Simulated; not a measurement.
```yaml
crystal:
  periodic: [false, false, false]
  atoms:
    - {symbol: O, position_ang: [-0.911755, 0.450160, -0.308684]}
    - {symbol: Si, position_ang: [-0.273969, -0.749840, 0.603429]}
    - {symbol: Cl, position_ang: [1.789232, -0.489878, 0.243361]}
    - {symbol: H, position_ang: [-0.260807, 0.980362, -0.779997]}
basis:
  gaussian: {orbitals: def2-TZVPP}
hamiltonian: {xc: pbe, dispersion: d4}
```

Geometry: moved along internal coordinates away from the minimum.

What structure does this define?

The molecule is ClHOSi. As SMILES it reads `O[Si]Cl`. Among its groups: Si–O bond. All atoms lie on one plane. Coordination: 1 O bent; 1 Si bent.

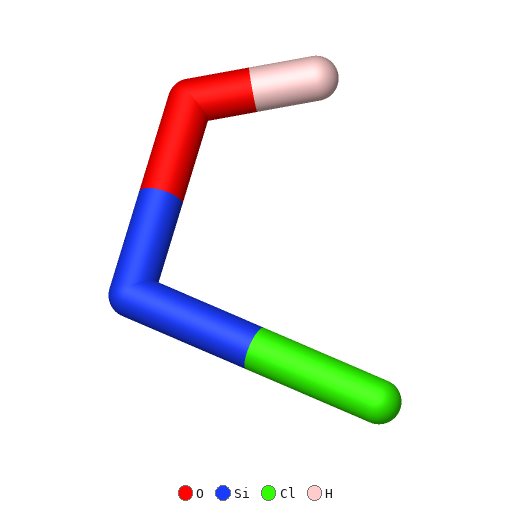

Simulated data, not a measurement (program: the program).

Time and hardware: the run behind this (4 atoms in its input) took 1.2 s on 2 threads (processor not recorded). The program was a development build.
